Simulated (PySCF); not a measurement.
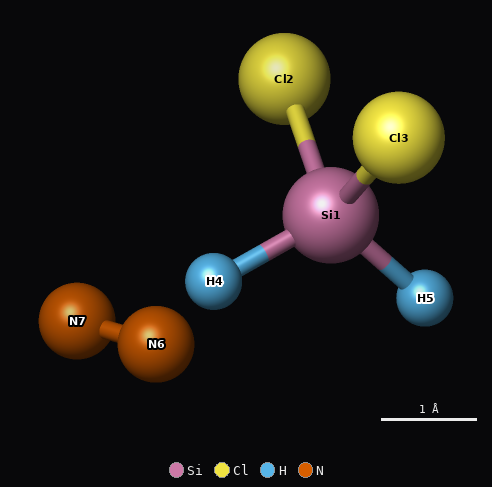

The input geometry (ball-and-stick view, seen at a tilt; atoms are numbered from 1 in the order of the input). Bond lengths as drawn: Cl–Si 1.96 to 2.02 Å, H–Si 1.45 to 1.46 Å and N–N 1.09 Å.

Geometry relaxation of SiN2H2Cl2

The run: geometry relaxation of SiN2H2Cl2, SMILES Cl[SiH2]Cl.N#N. Method and program: PBE0-D3(BJ)/def2-SVPD geometry optimisation, gas phase (PySCF 2.14.0).

**The input**
```
{"job": {"xc": "PBE0", "basis": "def2-SVPD", "d3": "d3bj", "grid": 2, "kind": "geom", "shake": 0.01}, "charge": 0, "multiplicity": 1, "parts": [{"atoms": "0-4", "charge": 0, "multiplicity": 1}, {"atoms": "5-6", "charge": 0, "multiplicity": 1}]}
Si    -0.079989    -0.143536     0.096988
Cl     0.778478     1.225788    -1.115745
Cl     1.255992    -0.884006     1.333064
H     -1.087126     0.562035     0.874090
H     -0.648729    -1.191205    -0.741366
N     -2.496511     1.605246    -1.567323
N     -2.706073     2.608825    -1.932217
```

The first line tells a small driver script what to run in PySCF; the rest is the geometry in Å.

Hardware: 1 CPU thread, shared host.

Launched with:
```bash
OMP_NUM_THREADS=1 python <driver script> task.json out
```

**Log**
```
step   0  E = -1319.71674876  max force = 0.030696
step   1  E = -1319.72276725  max force = 0.005668
step   2  E = -1319.72286724  max force = 0.002473
step   3  E = -1319.72291883  max force = 0.000697
step   4  E = -1319.72294163  max force = 0.001513
step   5  E = -1319.72302501  max force = 0.002906
step   6  E = -1319.72309692  max force = 0.002652
step   7  E = -1319.72315676  max force = 0.000894
step   8  E = -1319.72318757  max force = 0.000435
step   9  E = -1319.72322446  max force = 0.001524
step  10  E = -1319.72323349  max force = 0.001178
step  11  E = -1319.72324440  max force = 0.000308
optimisation converged
```

**Trajectory as extended XYZ (Å, eV, eV/Å), 12 frames, from step=0 to step=11**
```
7
Properties=species:S:1:pos:R:3:forces:R:3 step=0 energy=-35911.32189
Si   -0.0800   -0.1435    0.0970   -1.5222   0.4492  -0.8038
Cl    0.7785    1.2258   -1.1158    0.5625   0.6980  -0.6784
Cl    1.2560   -0.8840    1.3331    1.5785  -0.9448   1.4220
H    -1.0871    0.5620    0.8741   -0.4167   0.2117   0.3330
H    -0.6487   -1.1912   -0.7414   -0.1522  -0.4157  -0.2563
N    -2.4965    1.6053   -1.5673    0.2784  -1.4683   0.5246
N    -2.7061    2.6088   -1.9322   -0.3283   1.4701  -0.5412
7
Properties=species:S:1:pos:R:3:forces:R:3 step=1 energy=-35911.48566
Si   -0.0034   -0.0948    0.1104    0.2915   0.0620  -0.0415
Cl    0.9486    1.2810   -1.1262   -0.1319  -0.1507   0.1356
Cl    1.4035   -0.9067    1.4006   -0.1042   0.0473  -0.0836
H    -1.0107    0.6124    0.9274   -0.0384   0.0329   0.0054
H    -0.5415   -1.1895   -0.7280   -0.0271   0.0219  -0.0151
N    -2.5629    1.5979   -1.5623    0.0124   0.0344  -0.0164
N    -2.8701    2.5608   -1.9911   -0.0022  -0.0477   0.0156
7
Properties=species:S:1:pos:R:3:forces:R:3 step=2 energy=-35911.48838
Si   -0.0005   -0.0931    0.1120    0.1272   0.0427  -0.0069
Cl    0.9431    1.2797   -1.1215   -0.0478  -0.0618   0.0578
Cl    1.4004   -0.9096    1.3998   -0.0642   0.0244  -0.0510
H    -1.0101    0.6191    0.9261   -0.0060   0.0015   0.0017
H    -0.5469   -1.1800   -0.7315   -0.0165   0.0064  -0.0001
N    -2.5523    1.5980   -1.5627    0.0181   0.0035  -0.0034
N    -2.8765    2.5552   -1.9911   -0.0108  -0.0167   0.0020
7
Properties=species:S:1:pos:R:3:forces:R:3 step=3 energy=-35911.48978
Si    0.0008   -0.0857    0.1126   -0.0358  -0.0060   0.0134
Cl    0.9426    1.2822   -1.1149    0.0285   0.0264  -0.0187
Cl    1.3912   -0.9149    1.3960    0.0018  -0.0070   0.0002
H    -1.0079    0.6281    0.9278    0.0075  -0.0030   0.0035
H    -0.5573   -1.1650   -0.7337   -0.0055   0.0026   0.0037
N    -2.5333    1.5977   -1.5638    0.0172  -0.0101   0.0021
N    -2.8889    2.5441   -1.9911   -0.0138  -0.0030  -0.0042
7
Properties=species:S:1:pos:R:3:forces:R:3 step=4 energy=-35911.49040
Si   -0.0003   -0.0791    0.1129   -0.0778  -0.0178   0.0124
Cl    0.9476    1.2865   -1.1100    0.0423   0.0437  -0.0332
Cl    1.3842   -0.9197    1.3926    0.0250  -0.0182   0.0188
H    -1.0060    0.6360    0.9310    0.0107   0.0006   0.0025
H    -0.5660   -1.1531   -0.7352   -0.0014   0.0048   0.0018
N    -2.5191    1.5970   -1.5651    0.0128  -0.0084   0.0015
N    -2.8991    2.5343   -1.9912   -0.0117  -0.0047  -0.0039
7
Properties=species:S:1:pos:R:3:forces:R:3 step=5 energy=-35911.49267
Si   -0.0071   -0.0489    0.1152   -0.1494  -0.0286  -0.0049
Cl    0.9762    1.3073   -1.0870    0.0583   0.0637  -0.0488
Cl    1.3537   -0.9429    1.3787    0.0743  -0.0485   0.0613
H    -0.9954    0.6753    0.9464    0.0155   0.0143   0.0004
H    -0.6048   -1.0970   -0.7440    0.0097   0.0107  -0.0052
N    -2.4600    1.5957   -1.5712   -0.0049  -0.0023   0.0034
N    -2.9435    2.4864   -1.9923   -0.0034  -0.0093  -0.0063
7
Properties=species:S:1:pos:R:3:forces:R:3 step=6 energy=-35911.49463
Si   -0.0140   -0.0155    0.1185   -0.1364  -0.0133  -0.0228
Cl    1.0152    1.3299   -1.0594    0.0445   0.0463  -0.0332
Cl    1.3201   -0.9717    1.3647    0.0754  -0.0591   0.0667
H    -0.9799    0.7229    0.9635    0.0167   0.0206  -0.0010
H    -0.6445   -1.0310   -0.7562    0.0161   0.0128  -0.0075
N    -2.4051    1.5978   -1.5768   -0.0210   0.0044   0.0052
N    -2.9881    2.4280   -1.9955    0.0046  -0.0118  -0.0073
7
Properties=species:S:1:pos:R:3:forces:R:3 step=7 energy=-35911.49626
Si   -0.0202    0.0318    0.1237   -0.0460   0.0108  -0.0312
Cl    1.0808    1.3579   -1.0167    0.0044   0.0021   0.0010
Cl    1.2691   -1.0183    1.3462    0.0305  -0.0417   0.0373
H    -0.9505    0.7944    0.9867    0.0145   0.0182  -0.0015
H    -0.6931   -0.9318   -0.7768    0.0176   0.0078  -0.0063
N    -2.3450    1.6063   -1.5817   -0.0326   0.0096   0.0116
N    -3.0439    2.3398   -2.0034    0.0115  -0.0068  -0.0109
7
Properties=species:S:1:pos:R:3:forces:R:3 step=8 energy=-35911.49710
Si   -0.0177    0.0437    0.1246    0.0201   0.0151  -0.0168
Cl    1.1092    1.3622   -1.0024   -0.0163  -0.0205   0.0161
Cl    1.2524   -1.0390    1.3438   -0.0047  -0.0120   0.0060
H    -0.9351    0.8179    0.9909    0.0092   0.0084  -0.0005
H    -0.6997   -0.9025   -0.7864    0.0082   0.0027  -0.0056
N    -2.3419    1.6090   -1.5750   -0.0224   0.0059   0.0137
N    -3.0561    2.3177   -2.0131    0.0059   0.0003  -0.0130
7
Properties=species:S:1:pos:R:3:forces:R:3 step=9 energy=-35911.49810
Si   -0.0078    0.0424    0.1241    0.0784   0.0068   0.0127
Cl    1.1341    1.3557   -0.9957   -0.0240  -0.0319   0.0218
Cl    1.2462   -1.0588    1.3491   -0.0384   0.0260  -0.0334
H    -0.9176    0.8279    0.9877   -0.0015  -0.0069   0.0023
H    -0.6883   -0.8956   -0.7954   -0.0096  -0.0007  -0.0020
N    -2.3680    1.6098   -1.5548   -0.0002   0.0017   0.0108
N    -3.0530    2.3212   -2.0329   -0.0046   0.0049  -0.0121
7
Properties=species:S:1:pos:R:3:forces:R:3 step=10 energy=-35911.49835
Si   -0.0029    0.0502    0.1253    0.0606  -0.0064   0.0171
Cl    1.1567    1.3546   -0.9844   -0.0142  -0.0199   0.0115
Cl    1.2321   -1.0770    1.3455   -0.0314   0.0268  -0.0318
H    -0.9026    0.8427    0.9929   -0.0039  -0.0077   0.0025
H    -0.6941   -0.8724   -0.8020   -0.0096  -0.0011   0.0024
N    -2.3680    1.6162   -1.5459    0.0021   0.0043   0.0088
N    -3.0621    2.3042   -2.0448   -0.0037   0.0040  -0.0105
7
Properties=species:S:1:pos:R:3:forces:R:3 step=11 energy=-35911.49864
Si    0.0042    0.0493    0.1268    0.0051  -0.0147   0.0158
Cl    1.1706    1.3470   -0.9799    0.0057   0.0038  -0.0065
Cl    1.2276   -1.0912    1.3428   -0.0047   0.0085  -0.0128
H    -0.8902    0.8446    0.9973   -0.0019  -0.0044   0.0018
H    -0.6954   -0.8643   -0.8035   -0.0071  -0.0006   0.0043
N    -2.3775    1.6259   -1.5323    0.0036   0.0073   0.0033
N    -3.0637    2.2996   -2.0608   -0.0007   0.0000  -0.0059
```

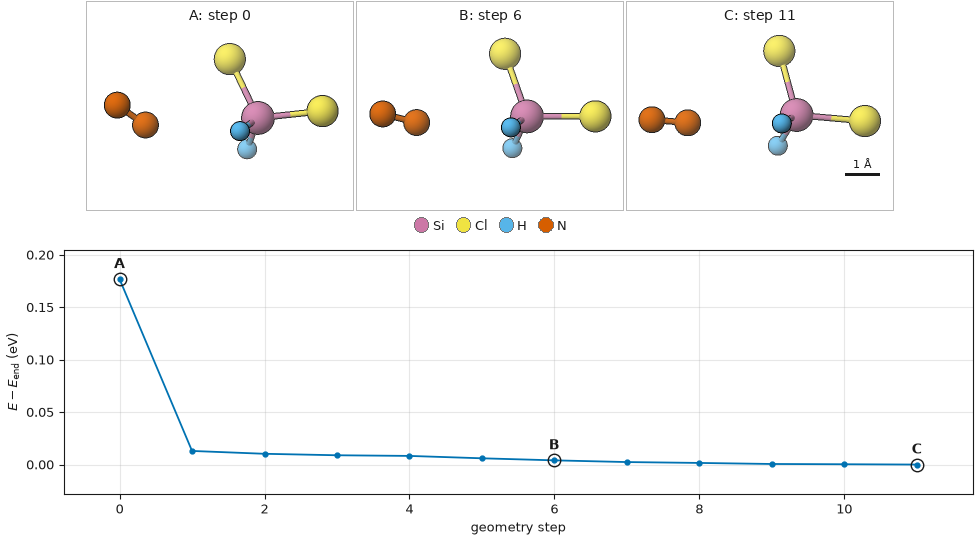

Frames of the relaxation (ball-and-stick view, seen at a tilt) above the curves, on which the letters mark them (steps are counted from 0).

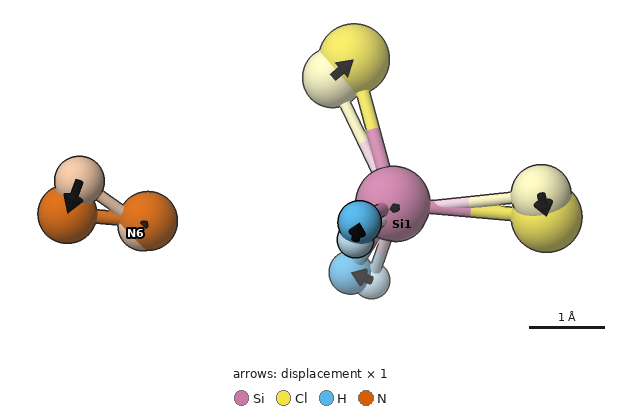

Start (faint) and end (solid) with the displacements as black arrows, at true length (ball-and-stick view, seen at a tilt). The two geometries are laid on each other by the best rigid fit. Over 11 geometry steps the energy falls by 0.177 eV. Largest force component: 1.6 eV/Å at the start, 0.016 eV/Å at the end. The largest move after the best rigid fit is that of N7, 0.49 Å. By element the largest moves are N 0.49 Å, Cl 0.38 Å, H 0.32 Å, Si 0.11 Å. Among the contacts that change: Si1–Cl3 1.965 → 2.068 Å, Si1–Cl2 2.021 → 2.066 Å, Si1–H4 1.455 → 1.480 Å, Si1–H5 1.457 → 1.480 Å. Among the angles that change: Cl3–Si1–H5 110.9° → 108.0°. (Atoms are counted from 1 in the order of the input.)

**Key numbers**

| quantity | value |
| --- | --- |
| outcome | converged |
| total energy | −1319.723244 hartree |
| dipole moment | 1.70 D |
| point group | C1 |
| wall time | 81 s |
| peak memory | 0.58 GiB |

Hardware: one thread of Arm Neoverse V1. The machine was shared with other jobs.
